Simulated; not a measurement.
**Run report: Ti₂W₃, single-point calculation**

The run: single-point calculation of Ti₂W₃ (Fmmm, 10 atoms in the cell). Method and program: DFT PBE, scalar-relativistic, plane waves, PAW, no spin polarisation.

The structure was made by a generator, so it may or may not be a known phase. Figures and captions count atoms from 1; the log counts them from 0 in places.

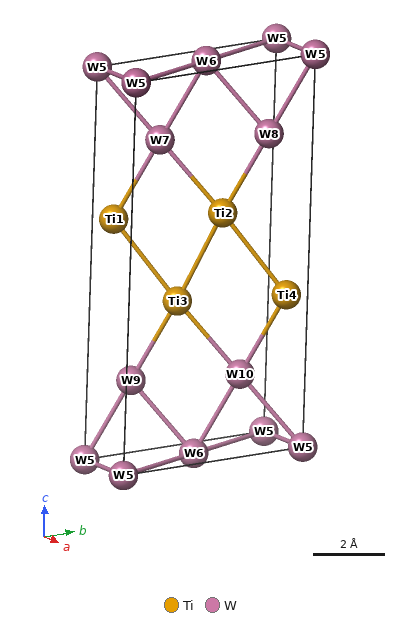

Figure 1. The structure (ball-and-stick view of the cell of the calculation, seen slightly off an axis; atoms are numbered from 1 in the order of the input).

## Input file
```yaml
crystal:
  lattice:
    - [1.5862527022, 2.2742909092, 0.0]
    - [4.7587581066, -2.2742909092, 0.0]
    - [1.5862527022, 0.0, -11.3997820402]
  atoms:
    - { symbol: Ti, position: [0.0977290181, 0.0977290181, 0.6090839276] }
    - { symbol: Ti, position: [0.5977290181, 0.5977290181, 0.6090839276] }
    - { symbol: Ti, position: [0.4022709819, 0.4022709819, 0.3909160724] }
    - { symbol: Ti, position: [0.9022709819, 0.9022709819, 0.3909160724] }
    - { symbol: W, position: [0.0, 0.0, 1.0] }
    - { symbol: W, position: [0.5, 0.5, 0.0] }
    - { symbol: W, position: [0.2988334378, 0.2988334378, 0.8046662487] }
    - { symbol: W, position: [0.7988334378, 0.7988334378, 0.8046662487] }
    - { symbol: W, position: [0.2011665622, 0.2011665622, 0.1953337513] }
    - { symbol: W, position: [0.7011665622, 0.7011665622, 0.1953337513] }
basis:
  ecutwfc: 420
kpoints:
  mp_grid: { grid: [8, 4, 2] }
hamiltonian:
  xc: pbe
scf:
  occupations: { method: gaussian, width: 0.2 }
  lower_state_search: "off"
output:
  forces: true
  stress: true
  eigenvalues: true
```

Hardware: 4 threads of Intel Xeon @ 2.70GHz, 189 GiB of memory available, shared host.

Run as:
```bash
dft run input.yaml --threads 4 --pin off --max-ram 8192MiB --backend cpu --events-out ev --progress --plain --runs-dir out
```

## Output
```
Engine: dft, x86_64-unknown-linux-gnu
Pseudopotentials: kind: paw
Pseudopotential: Ti, paw, valence charge 12, recommended cutoff 420 eV (normal), Ti.paw
Pseudopotential: W, paw, valence charge 14, recommended cutoff 420 eV (normal), W.paw
Functional definition: PBE
  parameter kappa = 0.804
  parameter beta = 0.06672455060314922
  exchange = pbe_x(kappa = kappa, mu = beta*pi^2/3)
  correlation = pbe_c(beta = beta)
Crystal: 10 atoms, lattice volume = 164.503 Å³
Basis set: ecut = 420 eV, 3247 PW (Γ), exchange–correlation on 40×72×160 points (8 copies of the dense FFT grid, shifted against one another)
Bands: 80, of which v1, the nominal top of the filled ones, is band 66 counted from 1 (65 counted from 0)
Symmetry: 4 space group operations
Space group: Fmmm (ITA 69), of the structure as read, at distance tolerance 5.5e-5 Å
k-points: 36 of 64
Non-local potential: Ti, projectors of the file, l = 0: 3, l = 1: 2, l = 2: 3, l = 3: 1
Non-local potential: W, projectors of the file, l = 0: 3, l = 1: 2, l = 2: 2, l = 3: 1
PAW form: soft (Blöchl's): semilocal exchange-correlation on the pseudo side does not see the compensation charge
PAW one-centre angular grid: Ti, 590 points (default); XC on 64 Gauss nodes
PAW one-centre angular grid: W, 590 points (default); XC on 64 Gauss nodes
Initial density: superposition of atomic densities (neutral atoms: chi_scale 0, normalization atom), corrected by the library's trained network
Initial wavefunctions: pseudopotential atomic-orbital guess
Functional: x = pbe(κ = 0.804, μ = 0.2195149727645171), c = pbe(β = 0.06672455060314922)
SCF iter   1: F=—  HF=-72307.699078 eV  |F-HF|=—  |Δ(HF+E_count)|=         —  Δρ=1.63e-2  dr2=5.89e0  ethr=1.77e-3  ⟨swp⟩=5.1  Hψ=11162  notcnv=0
preconditioner: auto → Kerker (q_TF=auto, 2.630 Å⁻¹)  [metal: Δε(μ)=0.007 eV  Ē_g=4.028 eV  σ=0.200 eV  W_gap=0.02  n_scr=50 (ndim 8)  ℏωp=20.9 eV  f_vac=0.000  D(μ)=12.82/eV (n_scr^D=150)]
SCF iter   2: F=—  HF=-72307.585884 eV  |F-HF|=—  |Δ(HF+E_count)|=   1.13e-1  Δρ=7.50e-3  dr2=1.49e0  ethr=1.77e-3  ⟨swp⟩=1.0  Hψ=3312  notcnv=0  defer=3
SCF iter   3: F=—  HF=-72307.545941 eV  |F-HF|=—  |Δ(HF+E_count)|=   3.99e-2  Δρ=9.65e-4  dr2=1.24e-2  ethr=1.13e-3  ⟨swp⟩=1.0  Hψ=2718  notcnv=0  defer=3
SCF iter   4: F=—  HF=-72307.545205 eV  |F-HF|=—  |Δ(HF+E_count)|=   7.36e-4  Δρ=2.76e-4  dr2=1.97e-4  ethr=9.43e-6  ⟨swp⟩=1.7  Hψ=2819  notcnv=0  defer=3
SCF iter   5: F=—  HF=-72307.545195 eV  |F-HF|=—  |Δ(HF+E_count)|=   9.86e-6  Δρ=6.05e-5  dr2=1.00e-5  ethr=1.49e-7  ⟨swp⟩=2.0  Hψ=3729  notcnv=0  defer=3
SCF iter   6: F=—  HF=-72307.545144 eV  |F-HF|=—  |Δ(HF+E_count)|=   5.06e-5  Δρ=1.62e-5  dr2=5.82e-7  ethr=7.58e-9  ⟨swp⟩=2.0  Hψ=4255  notcnv=0  defer=4
SCF iter   7: F=-72307.545144 eV  HF=-72307.545144 eV  |F-HF|=8.31e-9  |Δ(HF+E_count)|=   6.26e-8  Δρ=3.21e-6  dr2=1.61e-8  ethr=7.58e-11  ⟨swp⟩=12.2  Hψ=11637  notcnv=0
SCF 1 converged in 7 iterations: F = -72307.545144 eV  dr2 = 1.61e-8
  greatest PAW one-centre occupation: 1.000 electrons in one spin orbital (limit 2), on the W atom at site 9 (counted from 0), in its partial waves of l = 0
```

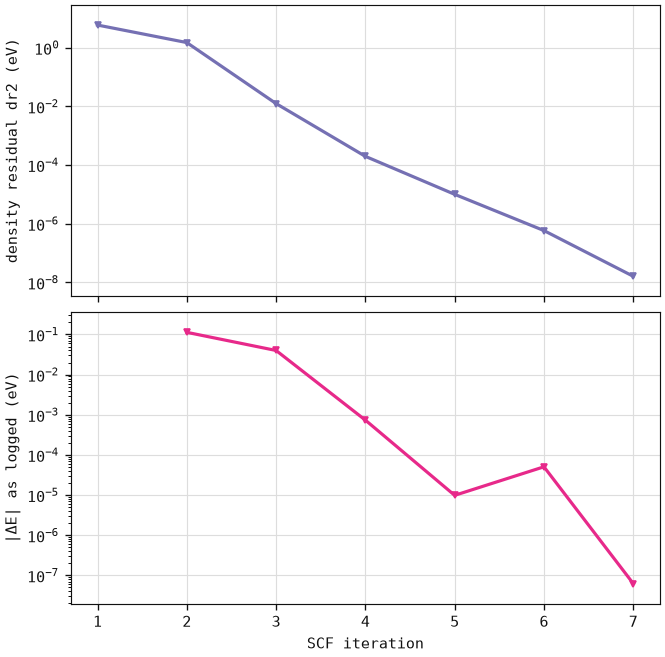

Figure 2. Convergence of the self-consistent field: density residual dr2 and size of the energy change against the SCF iteration. The residual falls at every step.

```
SCF converged after 7 iterations
Free energy (F): -72307.545144 eV
Harris-Foulkes:  -72307.545144 eV  (|F-HF|=8.31e-9)
Internal energy: -72307.291934 eV  (E = F + TS)
E sigma→0 (E₀):  -72307.418539 eV
Entropy (-TS):   -0.253210 eV (-25.321 meV/atom)
Fermi energy:    18.352480 eV
--- Per-component energies (eV) ---
  E_band       = -1184.287492
  E_kinetic    = 3788.912795
  E_local      = -7521.900128  (includes V_loc(G=0)·N_el)
  E_nonlocal   = 36.244542
  E_hartree    = 2933.046101
  E_xc         = -1991.052746
  E_vxc        = -1920.062122  (∫ρ·V_xc dr)
  E_paw        = -55565.440116  (= ΣΔE_a)
  E_vpaw       = -1433.576159  (= ΣTr[D̂ρ^β])
  E_aug_tail   = 0.000143  (compensation charges beyond the density's cutoff)
  E_ewald      = -13987.102524
  E_smearing   = -0.253210  (= −TS)
  E_closure    = -0.000000  (closes the sum)
  Σ components = -72307.545144   (vs F -72307.545144, Δ=0.00e0)
--- Forces (eV/Å), atoms counted from 1 ---
  atom   1  Ti    -0.00651582    -0.00303778     0.04317164
  atom   2  Ti    -0.00651582    -0.00303778     0.04317164
  atom   3  Ti     0.00651582     0.00303778    -0.04317164
  atom   4  Ti     0.00651582     0.00303778    -0.04317164
  atom   5  W      0.00000000     0.00000000     0.00000000
  atom   6  W      0.00000000     0.00000000     0.00000000
  atom   7  W      0.00097233     0.00185282    -0.03080417
  atom   8  W      0.00097233     0.00185282    -0.03080417
  atom   9  W     -0.00097233    -0.00185282     0.03080417
  atom  10  W     -0.00097233    -0.00185282     0.03080417
  max |Σ_I F_I| component: 1.39e-17 eV/Å
--- Stress (GPa, compression-positive) ---
        0.152675       0.143745      -0.049629
        0.143745       0.275291      -0.054170
       -0.049628      -0.054171       0.028442
  P = ⅓ Tr σ = 0.1521 GPa (1.521 kbar)
--- Band table (eV; the first three rows and the last of 36) ---
  k-point 0: bands = ["-55.4195", "-55.3488", "-55.2085", "-55.1971", "-55.1490", "-55.1490", "-38.0441", "-38.0036", "-37.9392", "-37.9392", "-20.2052", "-20.0844", "-20.0698", "-19.8971", "-19.5075", "-19.4627", "-19.4202", "-19.4035", "-19.3948", "-19.1441", "-19.1306", "-19.1192", "-19.1183", "-19.0735", "-19.0325", "-19.0176", "-18.9536", "-18.9535", "-14.5700", "-14.5692", "-14.4064", "-14.1986", "-14.1978", "-14.1553", "-14.0603", "-14.0022", "-13.9798", "-13.9797", "-13.8974", "-13.8961", "9.7604", "11.4350", "12.3537", "12.9944", "13.0723", "13.4902", "13.9505", "14.9027", "15.0888", "15.2078", "15.4555", "15.5575", "16.3031", "16.3859", "16.4736", "17.1126", "17.2113", "17.3149", "17.3868", "17.8772", "17.9174", "17.9453", "17.9937", "18.2353", "18.5347", "18.6849", "18.7209", "18.8132", "19.0020", "19.0117", "19.5355", "19.6328", "20.3029", "20.3522", "20.3658", "20.6132", "20.7743", "20.8421", "20.9053", "20.9686"]
  k-point 1: bands = ["-55.4195", "-55.3488", "-55.2085", "-55.1971", "-55.1490", "-55.1490", "-38.0441", "-38.0036", "-37.9392", "-37.9392", "-20.2052", "-20.0844", "-20.0699", "-19.8971", "-19.5071", "-19.4627", "-19.4202", "-19.4035", "-19.3948", "-19.1441", "-19.1309", "-19.1192", "-19.1182", "-19.0735", "-19.0325", "-19.0176", "-18.9536", "-18.9535", "-14.5700", "-14.5693", "-14.4061", "-14.1987", "-14.1977", "-14.1556", "-14.0603", "-14.0022", "-13.9798", "-13.9797", "-13.8974", "-13.8961", "9.8007", "11.2475", "12.4805", "12.9945", "13.0723", "13.6366", "13.9505", "14.8568", "15.0888", "15.2078", "15.4556", "15.5555", "16.3028", "16.3978", "16.4737", "17.1129", "17.1897", "17.2879", "17.3153", "17.4302", "17.9166", "17.9924", "17.9936", "18.3827", "18.5728", "18.6851", "18.7234", "18.8135", "18.9752", "19.2700", "19.4715", "19.5353", "20.4031", "20.5082", "20.6132", "20.6936", "20.7745", "20.9052", "20.9546", "20.9691"]
  k-point 2: bands = ["-55.4093", "-55.3593", "-55.1998", "-55.1900", "-55.1577", "-55.1560", "-38.0303", "-37.9928", "-37.9595", "-37.9439", "-20.0960", "-20.0344", "-20.0124", "-19.7767", "-19.6039", "-19.5489", "-19.4059", "-19.3683", "-19.2890", "-19.2563", "-19.2136", "-19.1453", "-19.1173", "-19.0840", "-19.0578", "-19.0145", "-19.0044", "-18.9959", "-14.4929", "-14.4891", "-14.3894", "-14.2479", "-14.1694", "-14.1606", "-14.0973", "-14.0610", "-13.9800", "-13.9716", "-13.9346", "-13.9287", "10.2812", "11.8998", "12.7530", "12.8549", "13.1295", "13.8666", "13.9462", "15.1074", "15.2145", "15.3784", "15.6231", "15.6614", "15.9752", "16.3937", "16.4534", "17.0194", "17.0355", "17.2228", "17.2960", "17.4359", "17.7497", "17.7710", "17.9029", "17.9214", "18.0486", "18.3935", "18.5088", "18.5772", "18.6918", "18.7029", "19.0677", "20.0677", "20.1322", "20.2360", "20.3744", "20.6327", "20.6998", "20.7875", "20.8240", "20.9378"]
  k-point 35: bands = ["-55.3488", "-55.3131", "-55.1490", "-55.1490", "-55.1066", "-55.0998", "-37.9392", "-37.9392", "-37.8975", "-37.8699", "-20.2125", "-20.2003", "-20.0848", "-19.9507", "-19.8977", "-19.8779", "-19.8198", "-19.7709", "-19.5167", "-19.4629", "-19.4220", "-19.4121", "-19.3948", "-19.3249", "-19.1222", "-19.0784", "-19.0729", "-19.0171", "-14.6096", "-14.5654", "-14.5653", "-14.5414", "-14.3323", "-14.2616", "-14.2423", "-14.1983", "-14.1978", "-14.0778", "-13.9845", "-13.9839", "12.9918", "13.0739", "13.0779", "13.3848", "13.4917", "13.9513", "13.9749", "15.0016", "15.0883", "15.2052", "15.4562", "15.8716", "15.9276", "16.3026", "16.3035", "16.3413", "16.4743", "17.1120", "17.3164", "17.4401", "17.9165", "17.9919", "18.4151", "18.4357", "18.6860", "18.8140", "19.5362", "19.7626", "19.9043", "19.9399", "20.1497", "20.4756", "20.5936", "20.6108", "20.7743", "20.9042", "21.1036", "21.1312", "21.6789", "21.7783"]
```

## Key numbers

| quantity | value |
| --- | --- |
| outcome | converged |
| space group (tolerance 0.01 Å) | Fmmm (69) |
| electrons treated | 132 |
| free energy | −72307.5451 eV |
| Fermi energy | 18.352 eV |
| gap on the k-point mesh | none (metallic) |
| pressure | 0.15 GPa |
| largest force (length of the vector) | 0.044 eV/Å |
| wall time | 9 s (CPU time 32 s) |
| peak memory | 0.81 GiB |

## Notes

Spin–orbit coupling is left out, which matters for W.
